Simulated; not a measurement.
System: the Ra²⁺ ion, configuration [Rn]. It is put inside a hard spherical wall of varying radius. Theory: scalar-relativistic Kohn-Sham, LDA (Slater exchange, Perdew-Wang correlation), spin-unpolarised, spherical densities, finite nucleus (computed with the in-house radial solver). Wanted, and plotted below: the outer orbital energies, on a scale that is linear within ±10 eV and logarithmic beyond.

The levels rise as the wall closes in: 6p goes from −28.9 eV at 20 bohr to 255.5 eV at 1.5 bohr and passes zero between 4 and 2 bohr. On compression 5f drops below 6d between 4 and 2 bohr, 5f drops below 7s between 7 and 4 bohr, 5f drops below 6p between 4 and 2 bohr and 5f drops below 6s between 2 and 1.5 bohr; in each crossing pair the level of higher l rises less. The fastest to rise is 7s (by 652.5 eV), the slowest 5d (by 128.9 eV): the wall presses hardest on the most extended orbitals.

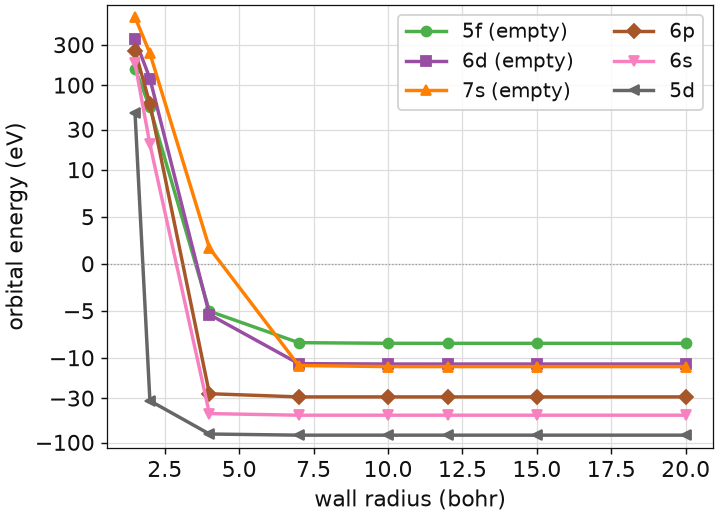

Run times: 8 timed runs behind this took 0.14 to 0.17 s of wall time each (median 0.16 s), on one thread (processor not recorded).
